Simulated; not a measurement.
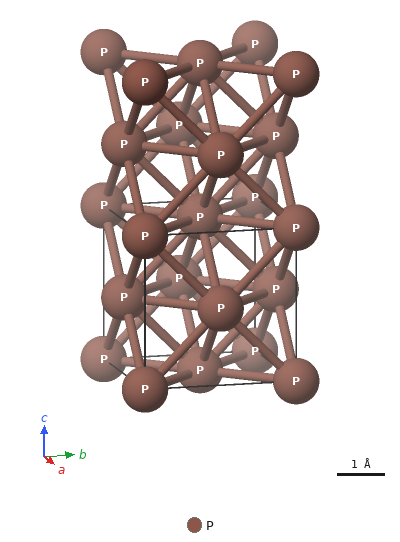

Figure 1. The structure as given in the input (ball-and-stick view of the cell 4 times as large as that of the calculation, set on its symmetry axes, repeated 1 × 1 × 2, seen slightly off an axis). An atom can appear more than once, as a periodic image. Near neighbours in the periodic cell (some may lie outside the picture): P has 12 P at 2.37 Å.

**P: single-point calculation**

The run: single-point calculation of P (1 atom in the cell). Method and program: DFT, PBEsol, plane waves, PAW, no spin polarisation.

**The input**
```yaml
crystal:
  lattice:
    - [0.0, 1.6793218963, 1.6793218963]
    - [1.6793218963, 0.0, 1.6793218963]
    - [1.6793218963, 1.6793218963, 0.0]
  atoms:
    - { symbol: P, position: [0.0, 0.0, 0.0] }
kpoints:
  mp_grid: { grid: [17, 17, 17] }
scf:
  occupations: { method: fermi_dirac, width: 0.1 }
  eigensolver: { kind: davidson }
  mixing: { algorithm: msr1, beta: 0.05, ndim: 4 }
hamiltonian:
  xc: pbesol
  pseudopotentials: { kind: paw }
output:
  forces: true
  stress: true
  eigenvalues: true
  populations: true
basis:
  precision: f64
```

Command:
```bash
dft run input.yaml --threads 1 --pin off --max-ram 2048MiB --backend cpu --events-out ev --progress --plain --runs-dir out
```

**The program's output**
```
Engine: dft, aarch64-unknown-linux-gnu
Pseudopotentials: kind: paw
Pseudopotential: P, paw, valence charge 5, recommended cutoff 420 eV (normal), P.paw
Functional definition: PBEsol
  exchange = pbesol_x
  correlation = pbesol_c
Crystal: 1 atoms, lattice volume = 9.472 Å³
Basis set: ecut = 420 eV, 169 PW (Γ), exchange–correlation on 32×32×32 points (8 copies of the dense FFT grid, shifted against one another)
Bands: 7, of which v1, the nominal top of the filled ones, is band 3 counted from 1 (2 counted from 0)
Symmetry: 48 space group operations
Space group: Fm-3m (ITA 225), of the structure as read, at distance tolerance 2.1e-5 Å
k-points: 165 of 4913
Non-local potential: P, projectors of the file, l = 0: 2, l = 1: 2, l = 2: 2
PAW form: soft (Blöchl's): semilocal exchange-correlation on the pseudo side does not see the compensation charge
PAW frozen core: P, regenerated for the run's functional, and the local potential with it (the file was generated under x = pbe(κ = 0.804, μ = 0.2195149727645171), c = pbe(β = 0.06672455060314922))
PAW one-centre angular grid: P, 110 points (default); XC on 64 Gauss nodes
Initial density: superposition of atomic densities (neutral atoms: chi_scale 0, normalization atom), corrected by the library's trained network
Initial wavefunctions: pseudopotential atomic-orbital guess
Functional: x = pbesol(κ = 0.804, μ = 0.12345679012345678), c = pbesol(β = 0.046)
SCF iter   1: F=—  HF=-738.472827 eV  |F-HF|=—  |Δ(HF+E_count)|=         —  Δρ=5.49e-3  dr2=1.15e-3  ethr=1.77e-3  ⟨swp⟩=6.0  Hψ=5352  notcnv=0
preconditioner: auto → none  [metal: Δε(μ)=0.057 eV  Ē_g=19.469 eV  σ=0.100 eV  W_gap=0.14  n_scr=0 (ndim 4)  ℏωp=27.0 eV  f_vac=0.000  D(μ)=0.31/eV (n_scr^D=0)]
SCF iter   2: F=—  HF=-738.472810 eV  |F-HF|=—  |Δ(HF+E_count)|=   1.74e-5  Δρ=5.21e-3  dr2=1.04e-3  ethr=2.31e-5  ⟨swp⟩=2.0  Hψ=1593  notcnv=0  defer=3
iter 3 solved again at ethr=1.44e-7 eV; its pass at ethr=2.07e-5 eV (dr2=7.18e-6 eV) is discarded
SCF iter   3: F=—  HF=-738.472611 eV  |F-HF|=—  |Δ(HF+E_count)|=   1.99e-4  Δρ=3.65e-4  dr2=7.48e-6  ethr=1.44e-7  ⟨swp⟩=3.0  Hψ=3570  notcnv=0
SCF iter   4: F=—  HF=-738.472608 eV  |F-HF|=—  |Δ(HF+E_count)|=   2.26e-6  Δρ=1.57e-4  dr2=5.03e-7  ethr=1.44e-7  ⟨swp⟩=2.0  Hψ=1575  notcnv=0
iter 5 did not close the SCF: its close was put off for the readings that it lacked (scf_convergence_deferred on its scf_iter line)
SCF iter   5: F=-738.472608 eV  HF=-738.472608 eV  |F-HF|=4.22e-10  |Δ(HF+E_count)|=   9.20e-8  Δρ=7.70e-6  dr2=1.17e-9  ethr=1.01e-8  ⟨swp⟩=2.1  Hψ=1585  notcnv=0
SCF iter   6: F=-738.472608 eV  HF=-738.472608 eV  |F-HF|=7.96e-13  |Δ(HF+E_count)|=   1.86e-9  Δρ=8.87e-7  dr2=2.72e-11  ethr=2.35e-11  ⟨swp⟩=3.4  Hψ=2079  notcnv=0
the search or the solves at the SCF's close seem to have found levels that the self-consistency loop had missed (the run counts 2). By its estimate they hold under 1e-12 electrons; where the run keeps them, the occupations were computed again with them
SCF 1 converged in 6 iterations: F = -738.472608 eV  dr2 = 2.72e-11
  Residual-converged pass: ⟨swp⟩=1.7  Hψ=1432  notcnv=0  max |occ|·‖R‖ = 6.4e-6 eV (tolerance 6.7e-6 eV)  dr2=2.76e-11  dr2_onsite=3.43e-12  max |Δocc| = 4.9e-11
  greatest PAW one-centre occupation: 0.825 electrons in one spin orbital (limit 2), on the P atom at site 0 (counted from 0), in its partial waves of l = 0
```

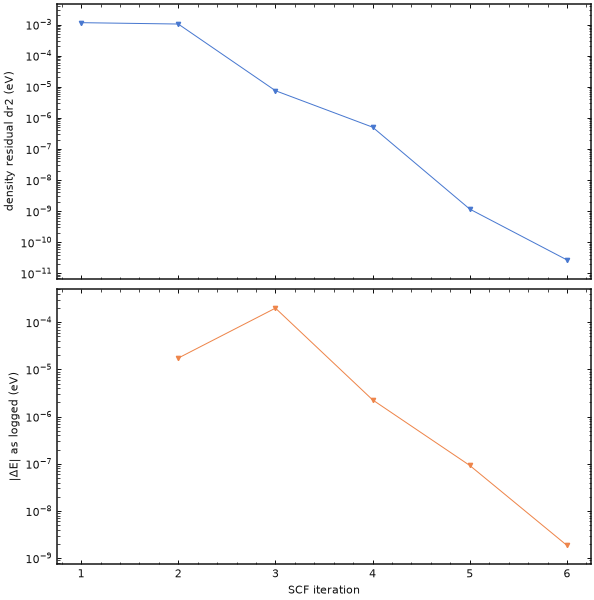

Figure 2. Convergence of the self-consistent field: density residual dr2 and size of the energy change against the SCF iteration. The residual falls at every step.

```
SCF converged after 6 iterations
Free energy (F): -738.472608 eV
Harris-Foulkes:  -738.472608 eV  (|F-HF|=7.96e-13)
Internal energy: -738.462011 eV  (E = F + TS)
E sigma→0 (E₀):  -738.467310 eV
Entropy (-TS):   -0.010597 eV (-10.597 meV/atom)
Fermi energy:    19.177382 eV
--- Per-component energies (eV) ---
  E_band       = 53.202638
  E_kinetic    = 83.014322
  E_local      = 9.678745  (includes V_loc(G=0)·N_el)
  E_nonlocal   = 34.048443
  E_hartree    = 0.758026
  E_xc         = -66.085169
  E_vxc        = -67.337122  (∫ρ·V_xc dr)
  E_paw        = -554.211737  (= ΣΔE_a)
  E_vpaw       = -7.717807  (= ΣTr[D̂ρ^β])
  E_aug_tail   = 0.000004  (compensation charges beyond the density's cutoff)
  E_ewald      = -245.710741
  E_core_change = 0.046096  (= ΣΔE_core)
  E_smearing   = -0.010597  (= −TS)
  E_closure    = 0.000000  (closes the sum)
  Σ components = -738.472608   (vs F -738.472608, Δ=0.00e0)
--- Forces (eV/Å), atoms counted from 1 ---
  atom   1  P      0.00000000     0.00000000     0.00000000
  max |Σ_I F_I| component: 2.05e-32 eV/Å
--- Stress (GPa, compression-positive) ---
       85.448964       0.000000       0.000000
        0.000000      85.448964      -0.000000
        0.000000      -0.000000      85.448964
  P = ⅓ Tr σ = 85.4490 GPa (854.490 kbar)
--- Band table (eV; the first three rows and the last of 165) ---
  k-point 0: bands = ["-2.5217", "30.8348", "30.8348", "30.8348", "31.2316", "31.2316", "31.2316"]
  k-point 1: bands = ["-2.3905", "28.2387", "29.8973", "29.8973", "32.3265", "32.3265", "32.8038"]
  k-point 2: bands = ["-1.9972", "25.0608", "28.9801", "28.9801", "33.4301", "33.6142", "33.6142"]
  k-point 164: bands = ["10.9512", "12.4634", "13.8664", "14.5104", "34.4803", "34.4915", "36.2842"]
--- Löwdin populations: 1 site ---
  site symbol       q [e]
     0      P      4.7526
  spilling = 0.049473 (of n_electrons = 5.000000)
```

**File populations.tsv**
```
# site	symbol	l	j	q
# orbitals = lowdin
# n_electrons = 5.000000
# spilling = 0.049473
0	P	0_3S	-	1.614485
0	P	1_3P	-	3.138150
```

**Key numbers**

| quantity | value |
| --- | --- |
| outcome | converged |
| space group (tolerance 0.01 Å) | Fm-3m (225) |
| electrons treated | 5 |
| free energy | −738.4726 eV |
| Fermi energy | 19.177 eV |
| pressure | 85.45 GPa |
| largest force (length of the vector) | under 0.001 eV/Å |
| hardware | 1 thread of Arm Neoverse V2, 112 GiB of memory available, shared host |
| wall time | 1.1 s |
| peak memory | 0.24 GiB |

**Notes**

Settings chosen away from the usual ones: scf.eigensolver.kind = "davidson", basis.precision = "f64", scf.mixing.algorithm = "msr1", scf.mixing.beta = 0.05, scf.mixing.ndim = 4. The cell is under a pressure of 85 GPa at this level, so it is not at its equilibrium volume.
